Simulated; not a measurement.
CH7FN2Si

Input file:

```
crystal:
  periodic: [false, false, false]
  atoms:
    - symbol: C
      position_ang: [1.607772, 1.413146, -1.723528]
    - symbol: F
      position_ang: [-1.013939, -1.221636, -2.289985]
    - symbol: "N"
      position_ang: [1.343092, 0.042475, -1.361998]
    - symbol: N
      position_ang: [0.091941, -2.041191, -0.059734]
    - symbol: Si
      position_ang: [-0.178064, -0.644593, -1.011899]
    - symbol: H
      position_ang: [1.785587, 1.554905, -2.805408]
    - symbol: H
      position_ang: [2.480720, 1.820672, -1.184713]
    - symbol: H
      position_ang: [0.744547, 2.041395, -1.454411]
    - symbol: H
      position_ang: [2.109169, -0.598679, -1.539239]
    - symbol: H
      position_ang: [-1.027506, 0.461595, -0.490058]
    - symbol: H
      position_ang: [0.621848, -1.998076, 0.801445]
    - symbol: H
      position_ang: [-0.582754, -2.796504, -0.055610]
basis:
  gaussian:
    orbitals: def2-TZVPD
hamiltonian:
  xc: {name: PBE0}
output: {forces: true, orbitals: {seedname: orbitals}}
```

Run with:

```sh
dft run input.yaml --threads 2 --pin off --max-ram 4350MiB --events-out events.jsonl --progress --plain --runs-dir runs
```

Geometry: PBE0-D3(BJ)/def2-SVP.

Theory: isolated molecule in a Gaussian basis; Kohn-Sham density functional theory, functional PBE0.

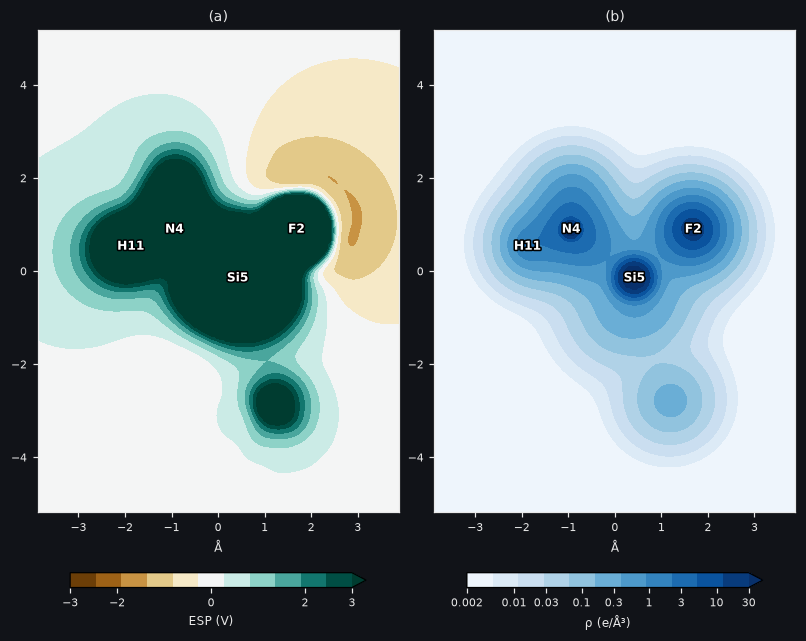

Figure 1. (a) molecular electrostatic potential; (b) electron density on the plane of atoms F2, Si5 and N4.

> What do the fields say about this system?

Atoms in the plane: F, N, Si and H.
Si–F (1.63 Å): the density is about 1.1 e/Å³ at the midpoint.
Si–N (1.71 Å): ρ at the midpoint is about 1.1 e/Å³.
N–H (1.01 Å): ρ at the midpoint is about 2.8 e/Å³.
In this plane, outside the dense part of the molecule, the potential is most negative (−1.4 V) near F2.

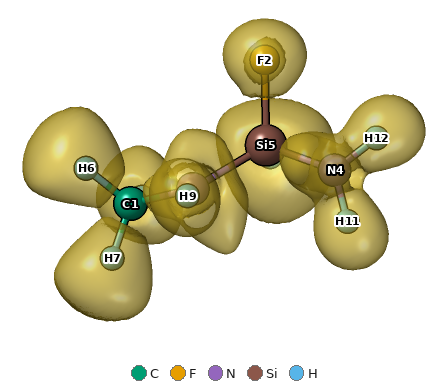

Figure 2. Isosurface of the ELF at 0.75 (yellow), seen at an oblique angle. Core shells and regions of very low density are left out.

> What do the ELF domains correspond to?

The surface consists of four regions around hydrogen nuclei, one region wrapped around F (its lone pairs, merged into a ring or cap), one joined region spread over several atoms (H, N), in which their bonds and any lone pairs are merged and one joined region spread over several atoms (H, N, Si), in which their bonds and any lone pairs are merged. Profiles from the grid: C–N (1.44 Å): the ELF peaks at about 0.90 between the atoms (a covalent bond). Si–F (1.63 Å): the ELF peaks at about 0.85 in the valence shell of F, 0.6 Å from its nucleus, and is about 0.60 at the midpoint.

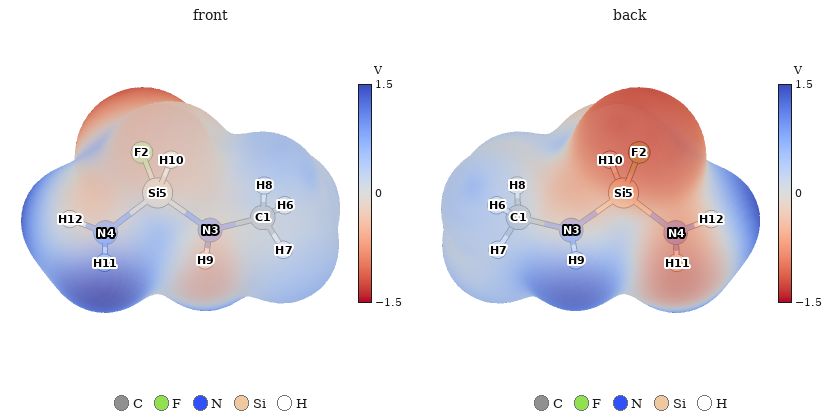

Figure 3. The molecular electrostatic potential painted on the density surface at 0.001 e/bohr³, seen from the front and from behind; red is negative and blue positive.

> Which sites attract a positive test charge, and which a negative one?

A positive charge is drawn to the negative regions and a negative charge to the positive ones. The most negative region (about −1.2 V) lies over F2, the most positive (about +1.4 V) over H11.

Time and hardware: the run behind this (12 atoms in its input) needed 9.9 s on 2 threads of Arm Neoverse V1. The host was shared, and the program was a development build.
